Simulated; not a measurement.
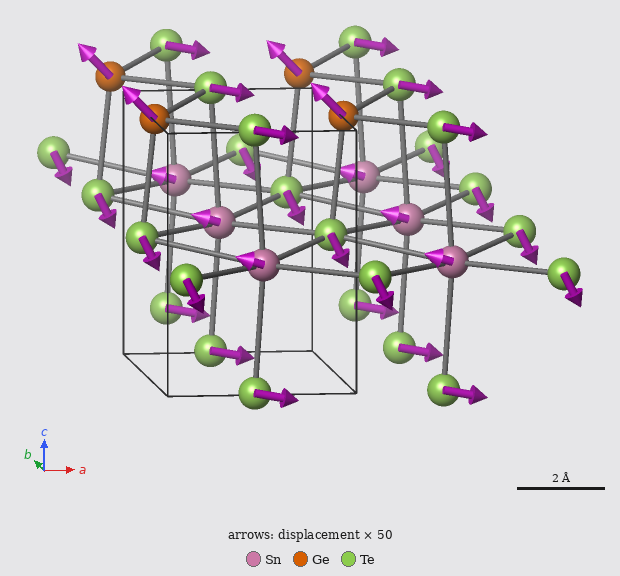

This is a relaxation of a crystal of SnGeTe2 (a generated structure, set up in Pm). The starting structure is drawn; purple arrows show the displacements (the part carried along by the change of the cell is left out), 50 times their true length.

Style: ball-and-stick. Shown: the cell of the calculation, repeated 2 × 2 × 1 with one cell outlined, slightly off an axis.

Computed with DFT PBE, scalar-relativistic, plane waves, PAW. (plane-wave cutoff 420 eV; k-point mesh 8 × 8 × 6; occupations gaussian; smearing width 0.01 eV; no spin polarisation; cell relaxed at fixed volume; force threshold 0.01 eV/Å; at most 30 steps)

What did the optimiser do to the structure, and how much energy did it gain?

Answer. The largest move relative to the cell is that of the Ge atom, 0.023 Å along [−3 0 2]. Largest moves by element: Ge 0.023 Å, Te 0.022 Å, Sn 0.014 Å. The drawn cell changes at constant volume: a 4.497 → 4.480 Å (−0.4 %), b 4.329 → 4.347 Å (+0.4 %), c 6.254 → 6.251 Å (−0.1 %), β 92.3° → 91.8°. Some distances before and after: Ge–Te 2.819 → 2.851 Å, Ge–Te 2.855 → 2.882 Å, Sn–Te 3.216 → 3.197 Å, Sn–Te 3.039 → 3.055 Å. The space group stays Pm (No. 6). The energy falls by 3.9 meV per cell of the calculation in 4 accepted moves (5 points after the start). Largest force component: 0.1 eV/Å at the start, 0.0013 eV/Å at the end. The pressure goes from 1.32 to 0.97 GPa. At 1 point the geometry stayed and the basis and grid were re-selected for the new cell (energy shift of less than 0.05 meV per cell of the calculation at most each time).

The PBE fixed-volume relaxation behind this (4 atoms in its input) needed 2.4 min of wall time on one thread of Intel Xeon 6975P-C (Granite Rapids), with a peak memory of 0.75 GiB. Launch command: `dft run input.yaml --threads 1 --pin off --max-ram 3072MiB --backend cpu --events-out ev --progress --plain --runs-dir out`. The host was shared, so the time is rough. The program was a development build.
